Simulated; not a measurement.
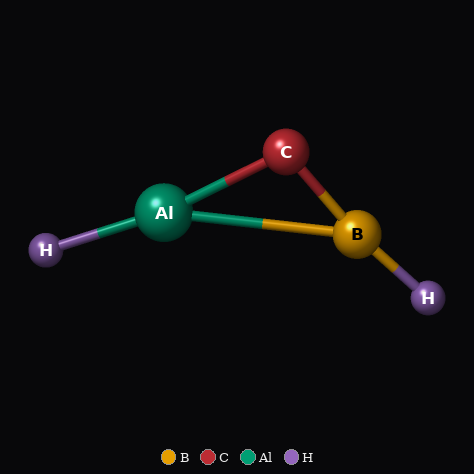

Computed geometry: PBE0-D4/def2-TZVP optimisation. No frequency run is at hand to confirm it as a minimum. Method: RKS PBE0-D4/def2-TZVPP.

Give the HOMO–LUMO gap at this level.

Answer. 5.39 eV.

Give the HOMO energy (Kohn–Sham orbital) at this level.

Answer. −6.93 eV.

The PBE0-D4/def2-TZVPP run behind this (5 atoms in its input) took 1.3 s of wall time on 2 threads of Arm Neoverse V1. The host was shared, so the time is rough. The program was a development build.
